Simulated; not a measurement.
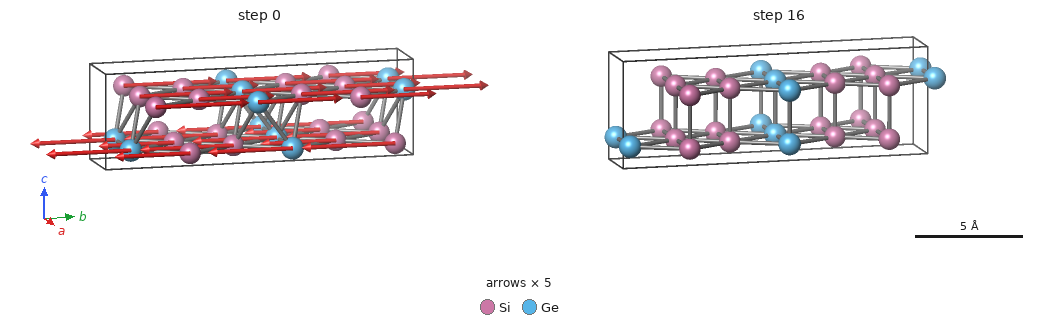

The structure of crystalline Si$_{2}$Ge (a generated structure, set up in Cmcm) (coarse preliminary run) before (left) and after (right) a relaxation, at one scale. The red arrows give the displacements (the part carried along by the change of the cell is left out), 5 times their true length.

Style: ball-and-stick. Shown: the conventional cell (2 times the calculation's cell), repeated 2 × 1 × 1 with one cell outlined, slightly off an axis. Lengths and directions refer to the drawn axes.

Method: DFT PBE, scalar-relativistic, plane waves, PAW. Settings: plane-wave cutoff 420 eV; k-point mesh 6 × 6 × 4; occupations gaussian; smearing width 0.1 eV; no spin polarisation; cell and atoms relaxed; force threshold 0.04 eV/Å; at most 70 steps.

What changed between the two?

Over 14 accepted moves (16 points after the start) the energy falls by 183 meV per atom. The largest force component goes from 0.63 to 0.0036 eV/Å. Pressure: −1.45 GPa at the start and 0.06 GPa at the end. The line search rejected the trial step at point 12 of the run. The SCF was repeated once at an unchanged geometry on a basis and grid sized afresh for the cell, which shifted the energy by 0.9 meV per atom at most. The largest moves relative to the cell, 0.91 Å, are those of Si atoms. By element the largest moves are Si 0.91 Å, Ge 0.83 Å. Cell: a 2.891 → 2.591 Å (−10.4 %), b 15.024 → 14.877 Å (−1.0 %), c 4.574 → 5.134 Å (+12.2 %). Volume −0.4 %. Some distances before and after: Ge–Si 2.832 → 3.857 Å, Si–Si 2.832 → 3.687 Å, Si–Si 2.891 → 2.591 Å, Ge–Ge 2.891 → 2.591 Å. The space group (tolerance 0.01 Å) goes from Cmcm (No. 63) to Cmmm (No. 65). The run took 120 s on 1 thread of Arm Neoverse V2, with other jobs on the host, peak memory 0.4 GiB.
